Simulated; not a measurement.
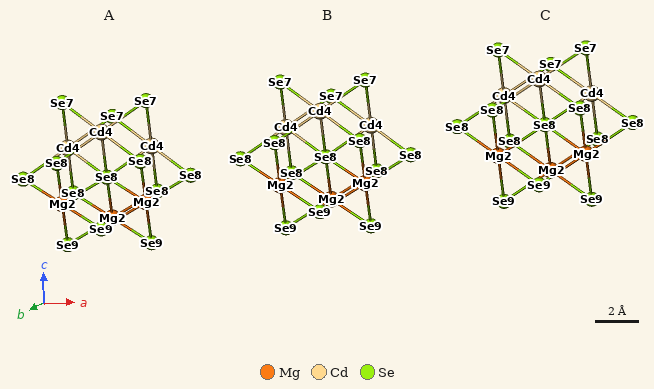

3 geometries from one relaxation of solid Mg₂Cd₃Se₅ (a generated structure, set up in R-3m) (coarse preliminary run), in shuffled order. Style: ball-and-stick. Shown: the atoms within 4.2 Å of the atom that moves most (axes of the conventional cell (3 times the calculation's cell)), from a free direction. Lengths and directions refer to the drawn axes.

Theory: DFT PBE, scalar-relativistic, plane waves, PAW. Settings: plane-wave cutoff 420 eV; k-point mesh 6 × 6 × 6; occupations gaussian; smearing width 0.1 eV; no spin polarisation; cell and atoms relaxed; force threshold 0.04 eV/Å; at most 70 steps.

Q: Order the frames from highest to lowest energy.

A: C, A, B. They are steps 0, 1, 4, at +37.7 meV per atom, +14.7 meV per atom relative to the last. Over 3 accepted moves (4 points after the start) the energy falls by 37.7 meV per atom. The largest force component goes from 0.36 to 0.02 eV/Å. The pressure goes from −4.31 to −0.11 GPa. At 1 point the geometry stayed and the basis and grid were re-selected for the new cell (energy shift of 0.4 meV per atom at most each time). The largest moves relative to the cell, 0.11 Å, are those of Se6 and Se8. Se8 goes along −c. By element the largest moves are Se 0.11 Å, Cd 0.05 Å, Mg 0.02 Å. The volume changes by −8.5 %, with a = b 4.120 → 4.002 Å (−2.9 %), c 50.461 → 48.927 Å (−3.0 %). Among the contacts that change: Mg2–Se8 2.913 → 2.781 Å, Cd4–Se7 2.913 → 2.856 Å. Among the angles between lasting bonds that change: Mg2–Se8–Cd4 180.0° → 177.6°, Mg2–Se8–Mg2 90.0° → 92.0°, Se8–Mg2–Se8 90.0° → 92.0°. The space group stays R-3m (No. 166). The run took 100 s on 4 threads of Intel(R) Xeon(R) Processor @ 2.50GHz (Skylake/Cascade Lake) (shared host), peak memory 1.1 GiB.
